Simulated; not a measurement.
# AlInAs₂: why a crystal expands when it is heated

AlInAs₂ (space group P3̄m1, No. 164). Phonons at six volumes (PBEsol) give the vibrational free energy that is added to the static energy. Triangles mark the minima; the curves are shifted so that they don't overlap.

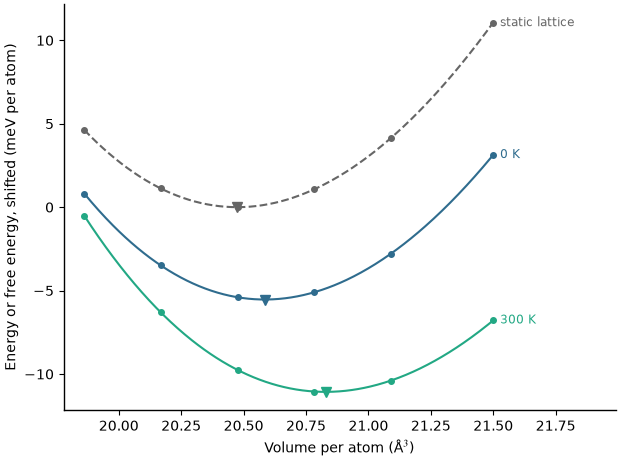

Zero-point vibrations alone move the best volume from 20.47 to 20.58 Å³ per atom, by 0.54 %. At 300 K the minimum lies at 20.83 Å³, 1.2 % above that at 0 K. Where phonons soften on expansion, a larger volume gains entropy, and with temperature that outweighs the elastic cost.

The structure was drawn up for calculations; no measured crystal of this kind stands behind it.

Run time: 16 min on 4 threads of Arm Neoverse V1, shared host (DFPT phonons, PBEsol, AlInAs2, 4 atoms, k-mesh 12×12×6, cutoff 420 eV, q-mesh 3×3×2).
